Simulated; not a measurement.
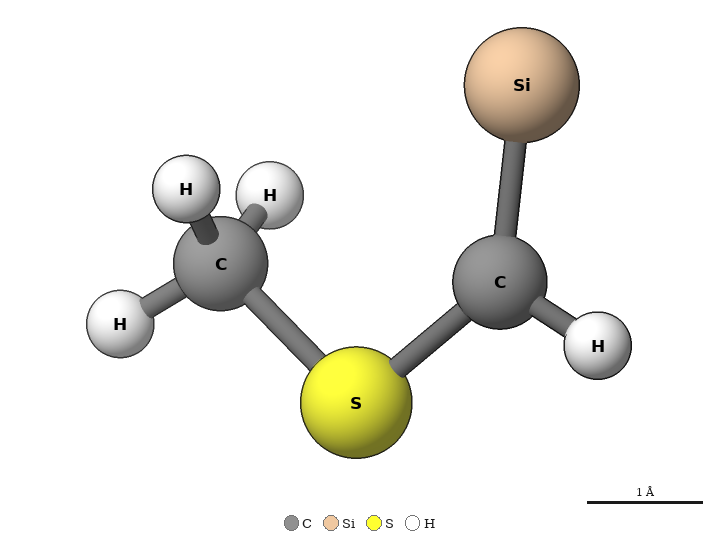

Figure made from data computed with an electronic-structure code.

Rendered structure (ball-and-stick style). Every bond is drawn as one stick, whatever its order.

Give the formula.

Answer. C₂H₄SSi, 8 atoms: 2 carbon, 4 hydrogen, 1 sulfur and 1 silicon.

Count the bonded pairs by element.

Answer. 4 C–H, 2 C–S, 1 C–Si. Sticks follow a distance rule.

Which point group does it belong to?

Answer. Cs.

The PBE0-D4/def2-TZVP run behind this (8 atoms in its input) took 43 s of wall time on 2 threads of Arm Neoverse V1. The host was shared, and the program was a development build.
